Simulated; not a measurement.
**What a change does: single-point calculation on Ge2Si**

System: Ge2Si (slab, 3 atoms in the cell).
Method of run 1: DFT PBE+D3(BJ), scalar-relativistic, plane waves, PAW, PAW set soft_1, spin-polarised.

Text and figures count atoms from 1; the logs count them from 0 in places.

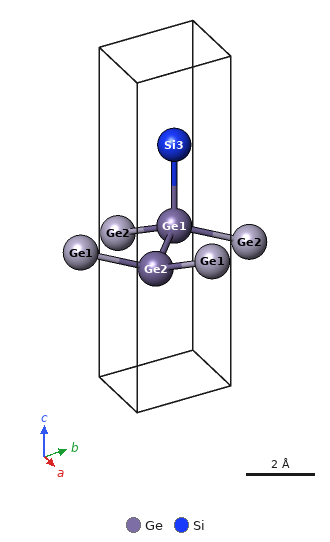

**Figure 1.** The input geometry (ball-and-stick view of the cell of the calculation, with the vacuum cut short, seen slightly off an axis; neighbours outside the cell are drawn fainter; atoms are numbered from 1 in the order of the input).

## The input, run 1
```yaml
crystal:
  lattice:
    - [4.0226895335, 0.0, 0.0]
    - [-2.0113447668, 3.4837513276, 0.0]
    - [0.0, 0.0, 17.7842610211]
  atoms:
    - { symbol: Ge, position: [0.3333333333, 0.6666666667, 0.2633936274] }
    - { symbol: Ge, position: [0.6666666667, 0.3333333333, 0.2249179764] }
    - { symbol: Si, position: [0.3333333333, 0.6666666667, 0.4039673626], spin: 2.0 }
basis:
  ecutwfc: 420
kpoints:
  mp_grid: { grid: [9, 9, 1] }
hamiltonian:
  xc: pbe
  pseudopotentials: { kind: paw, paw: { folder: soft_1 } }
  dispersion: d3bj
scf:
  occupations: { method: gaussian, width: 0.1 }
output:
  forces: true
  eigenvalues: true
  populations: true
magnetization:
  spin_polarized: true
efield:
  axis: 3
  dipole_correction: true
  ramp_width: 0.04
```

Launched with:
```bash
dft run input.yaml --threads 1 --pin off --max-ram 3072MiB --backend cpu --events-out ev --progress --plain --runs-dir out
```

Hardware: 1 thread of AMD EPYC (Zen 5), 176 GiB of memory available, shared host.

## Output, shortened to warnings, some set-up lines, iterations and results (run 1)
```
WARN: the starting moments were not kept: the SCF closed with an absolute magnetisation of 8.3e-6 μB, where they sum to 2 μB in size (1 site). That is at most 0.1 of that sum. Measured as dr2_m measures the in/out step, that magnetisation stands 4.5e-12 eV from none, at or under the dr2_threshold of 1.0e-7 eV: it is no larger than a step whose dr2_m would equal this threshold. The system may hold …
Basis set: ecut = 420 eV, 4895 PW (Γ), exchange–correlation on 54×54×240 points (8 copies of the dense FFT grid, shifted against one another)
Symmetry: 6 space group operations
k-points: 12 of 81 (time reversal used)
Initial density: superposition of atomic densities (neutral atoms: chi_scale 0, normalization atom)
[...]
SCF iter   1: F=—  HF=-9223.152927 eV  |F-HF|=—  |Δ(HF+E_count)|=         —  Δρ=1.30e-2 (↑1.30e-2 ↓1.10e-2)  dr2=1.48e0  dr2_m=1.86e-1  M=0.625 μB ∫|m|=0.834 μB  β_m=0.30  …
SCF iter   2: F=—  HF=-9223.213121 eV  |F-HF|=—  |Δ(HF+E_count)|=   6.02e-2  Δρ=9.87e-3 (↑9.87e-3 ↓8.48e-3)  dr2=7.91e-1  dr2_m=1.14e-1  M=0.490 μB ∫|m|=0.717 μB  β_m=0.30  …
SCF iter   3: F=—  HF=-9223.184623 eV  |F-HF|=—  |Δ(HF+E_count)|=   2.85e-2  Δρ=5.51e-3 (↑5.34e-3 ↓5.51e-3)  dr2=4.61e-2  dr2_m=6.12e-2  M=0.452 μB ∫|m|=0.635 μB  β_m=0.30  …
SCF iter   4: F=—  HF=-9223.261992 eV  |F-HF|=—  |Δ(HF+E_count)|=   7.74e-2  Δρ=4.32e-3 (↑4.32e-3 ↓4.09e-3)  dr2=2.49e-2  dr2_m=3.77e-2  M=0.411 μB ∫|m|=0.534 μB  β_m=0.30  …
SCF iter   5: F=—  HF=-9223.300034 eV  |F-HF|=—  |Δ(HF+E_count)|=   3.80e-2  Δρ=3.29e-3 (↑3.29e-3 ↓3.16e-3)  dr2=2.81e-3  dr2_m=2.35e-2  M=0.368 μB ∫|m|=0.458 μB  β_m=0.30  …
[... 10 lines ...]
SCF iter  16: F=—  HF=-9223.388902 eV  |F-HF|=—  |Δ(HF+E_count)|=   4.97e-8  Δρ=9.61e-7 (↑9.61e-7 ↓7.60e-7)  dr2=1.18e-8  dr2_m=1.02e-9  M=-0.000 μB ∫|m|=0.000 μB  β_m=0.81  …
SCF iter  17: F=—  HF=-9223.388902 eV  |F-HF|=—  |Δ(HF+E_count)|=   5.23e-9  Δρ=3.61e-7 (↑3.54e-7 ↓3.61e-7)  dr2=1.18e-9  dr2_m=2.03e-10  M=-0.000 μB ∫|m|=0.000 μB  β_m=0.86  …
SCF iter  18: F=—  HF=-9223.388902 eV  |F-HF|=—  |Δ(HF+E_count)|=   1.66e-9  Δρ=2.09e-7 (↑1.54e-7 ↓2.09e-7)  dr2=3.31e-10  dr2_m=3.65e-11  M=-0.000 μB ∫|m|=0.000 μB  β_m=0.77 …
SCF iter  19: F=-9223.388902 eV  HF=-9223.388902 eV  |F-HF|=2.18e-11  |Δ(HF+E_count)|=  2.04e-10  Δρ=5.82e-8 (↑5.23e-8 ↓5.82e-8)  dr2=1.39e-11  dr2_m=5.02e-12  M=-0.000 μB …
SCF 1 converged in 19 iterations: F = -9223.388902 eV  dr2 = 1.39e-11
WARN: the starting moments were not kept: the SCF closed with an absolute magnetisation of 8.3e-6 μB, where they sum to 2 μB in size (1 site). That is at most 0.1 of that sum. Measured as dr2_m measures the in/out step, that magnetisation stands 4.5e-12 eV from none, at or under the dr2_threshold …
SCF converged after 19 iterations
Magnetization: -0.0000 μB (16.0000 up, 16.0000 down)
Absolute magnetization: 0.0000 μB (∫|ρ↑−ρ↓|, with the PAW one-centre terms)
Spin contamination: 0.0000 ħ² per cell (⟨S²⟩ above its minimum at these occupations)
Per-site moments (μB) at R_I (Å): [(1.603315002508834e-7, 0.998746198127943), (-9.428480356631933e-7, 0.998746198127943), (-1.0785565667854197e-6, 1.0312499997969646)]
Free energy (F): -9223.388902 eV
Harris-Foulkes:  -9223.388902 eV  (|F-HF|=2.18e-11)
Internal energy: -9223.382054 eV  (E = F + TS)
E sigma→0 (E₀):  -9223.385478 eV
Entropy (-TS):   -0.006848 eV (-2.283 meV/atom)
Fermi energy:    -1.030236 eV
Dipole field:    D = -0.037133 V/Å  (p = -0.051144 e·Å, saw-weighted, corrected)
Work function:   Φ+ = 4.5525 eV   Φ− = 3.8921 eV
Levels:          The Fermi level and band energies are counted from a zero that moves with the ramp; work functions are not
--- Per-component energies (eV) ---
  E_band       = -585.208223
[...]
```

Run 2 used a changed input.

## The two runs side by side

| quantity | run 1 | run 2 |
| --- | --- | --- |
| outcome | converged | converged |
| free energy per atom (eV) | −3074.4630 | −3074.4215 |
| energy per atom, smearing taken to zero (eV) | −3074.4618 | −3074.4197 |
| gap on the mesh (eV) | 0.00 | 0.00 |
| net moment of the cell (μB) | 0.00 | 0.00 |
| absolute moment of the cell (μB) | 0.00 | 0.00 |
| work function (eV) | 4.55 | 4.36 |
| largest force (eV/Å) | 1.084 | 1.390 |
| SCF iterations | 19 | 19 |
| irreducible k-points | 12 | 41 |
| plane waves at Γ | 4895 | 4895 |
| wall time (shared host) | 9.5 s | 29 s |

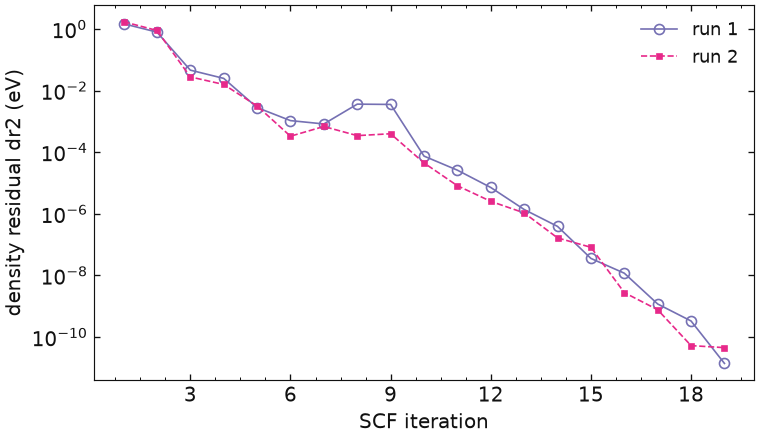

**Figure 2.** Convergence of the two runs: density residual dr2 against the SCF iteration. Run 1 takes 19 iterations in all, and run 2 takes 19.

Which change of the input explains these differences?

The change (lines with − go, lines with + come):
```diff
-    - { symbol: Si, position: [0.3333333333, 0.6666666667, 0.4039673626], spin: 2.0 }
+    - { symbol: Si, position: [0.3333333333, 0.8888888889, 0.4039673626], spin: 2.0 }
```

With the same functional and potentials, run 2 lies 41.5 meV per atom higher. The largest force goes from 1.084 to 1.390 eV/Å. The work function goes from 4.55 to 4.36 eV. The number of SCF iterations is the same. The irreducible k-points go from 12 to 41. On the same kind of shared host run 2 took about 3 times as long.

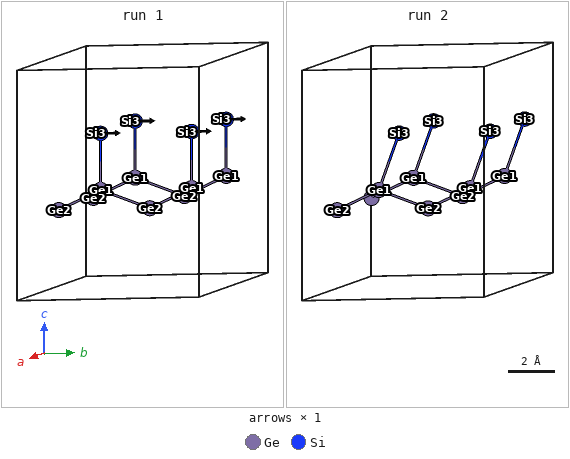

**Figure 3.** The two input geometries at one scale (ball-and-stick view of the 2 × 2 repeat of the cell, with the vacuum cut short, seen slightly off an axis). The black arrows on the first give the shifts of the atoms relative to the cell, at true length. Si3 moves most: 0.89 Å. Ge stays in place. The cell stays as it was. Among the contacts that change: Ge1–Si3 2.500 → 2.655 Å.

## Output, shortened to warnings, some set-up lines, iterations and results (run 2)
```
WARN: the starting moments were not kept: the SCF closed with an absolute magnetisation of 2.3e-5 μB, where they sum to 2 μB in size (1 site). That is at most 0.1 of that sum. Measured as dr2_m measures the in/out step, that magnetisation stands 3.7e-11 eV from none, at or under the dr2_threshold of 1.0e-7 eV: it is no larger than a step whose dr2_m would equal this threshold. The system may hold …
Basis set: ecut = 420 eV, 4895 PW (Γ), exchange–correlation on 54×54×240 points (8 copies of the dense FFT grid, shifted against one another)
Symmetry: 1 space group operations
k-points: 41 of 81 (time reversal used)
Initial density: superposition of atomic densities (neutral atoms: chi_scale 0, normalization atom)
[...]
SCF iter   1: F=—  HF=-9223.054510 eV  |F-HF|=—  |Δ(HF+E_count)|=         —  Δρ=1.31e-2 (↑1.31e-2 ↓1.03e-2)  dr2=1.72e0  dr2_m=1.77e-1  M=0.679 μB ∫|m|=0.871 μB  β_m=0.30  …
SCF iter   2: F=—  HF=-9223.093930 eV  |F-HF|=—  |Δ(HF+E_count)|=   3.94e-2  Δρ=9.77e-3 (↑9.77e-3 ↓7.71e-3)  dr2=8.95e-1  dr2_m=1.06e-1  M=0.572 μB ∫|m|=0.764 μB  β_m=0.30  …
SCF iter   3: F=—  HF=-9223.065361 eV  |F-HF|=—  |Δ(HF+E_count)|=   2.86e-2  Δρ=5.18e-3 (↑5.15e-3 ↓5.18e-3)  dr2=2.78e-2  dr2_m=5.63e-2  M=0.532 μB ∫|m|=0.695 μB  β_m=0.30  …
SCF iter   4: F=—  HF=-9223.132586 eV  |F-HF|=—  |Δ(HF+E_count)|=   6.72e-2  Δρ=4.30e-3 (↑4.30e-3 ↓3.95e-3)  dr2=1.58e-2  dr2_m=3.74e-2  M=0.451 μB ∫|m|=0.589 μB  β_m=0.30  …
SCF iter   5: F=—  HF=-9223.173344 eV  |F-HF|=—  |Δ(HF+E_count)|=   4.08e-2  Δρ=3.38e-3 (↑3.38e-3 ↓3.26e-3)  dr2=3.17e-3  dr2_m=2.50e-2  M=0.378 μB ∫|m|=0.500 μB  β_m=0.30  …
[... 10 lines ...]
SCF iter  16: F=—  HF=-9223.264521 eV  |F-HF|=—  |Δ(HF+E_count)|=   2.09e-7  Δρ=1.06e-6 (↑1.06e-6 ↓8.98e-7)  dr2=2.77e-9  dr2_m=1.74e-9  M=-0.000 μB ∫|m|=0.000 μB  β_m=0.94  …
SCF iter  17: F=—  HF=-9223.264521 eV  |F-HF|=—  |Δ(HF+E_count)|=   1.13e-8  Δρ=4.52e-7 (↑4.52e-7 ↓4.37e-7)  dr2=7.67e-10  dr2_m=3.67e-10  M=0.000 μB ∫|m|=0.000 μB  β_m=0.94  …
SCF iter  18: F=—  HF=-9223.264521 eV  |F-HF|=—  |Δ(HF+E_count)|=   2.02e-9  Δρ=2.53e-7 (↑2.36e-7 ↓2.53e-7)  dr2=5.26e-11  dr2_m=1.26e-10  M=0.000 μB ∫|m|=0.000 μB  β_m=0.97  …
SCF iter  19: F=-9223.264521 eV  HF=-9223.264521 eV  |F-HF|=1.09e-11  |Δ(HF+E_count)|=  8.39e-10  Δρ=1.16e-7 (↑1.16e-7 ↓1.15e-7)  dr2=4.52e-11  dr2_m=2.30e-11  M=0.000 μB …
SCF 1 converged in 19 iterations: F = -9223.264521 eV  dr2 = 4.52e-11
WARN: the starting moments were not kept: the SCF closed with an absolute magnetisation of 2.3e-5 μB, where they sum to 2 μB in size (1 site). That is at most 0.1 of that sum. Measured as dr2_m measures the in/out step, that magnetisation stands 3.7e-11 eV from none, at or under the dr2_threshold …
SCF converged after 19 iterations
Magnetization: 0.0000 μB (16.0000 up, 16.0000 down)
Absolute magnetization: 0.0000 μB (∫|ρ↑−ρ↓|, with the PAW one-centre terms)
Spin contamination: 0.0000 ħ² per cell (⟨S²⟩ above its minimum at these occupations)
Per-site moments (μB) at R_I (Å): [(-9.418315569479946e-8, 0.9987461980269557), (2.140962064868202e-6, 0.9987461980269557), (2.148926882050038e-6, 1.0951943084410596)]
Free energy (F): -9223.264521 eV
Harris-Foulkes:  -9223.264521 eV  (|F-HF|=1.09e-11)
Internal energy: -9223.253824 eV  (E = F + TS)
E sigma→0 (E₀):  -9223.259172 eV
Entropy (-TS):   -0.010697 eV (-3.566 meV/atom)
Fermi energy:    -0.955095 eV
Dipole field:    D = -0.023866 V/Å  (p = -0.032871 e·Å, saw-weighted, corrected)
Work function:   Φ+ = 4.3551 eV   Φ− = 3.9306 eV
Levels:          The Fermi level and band energies are counted from a zero that moves with the ramp; work functions are not
--- Per-component energies (eV) ---
  E_band       = -583.315723
[...]
```

For both runs: Warnings: some starting moments were not kept.
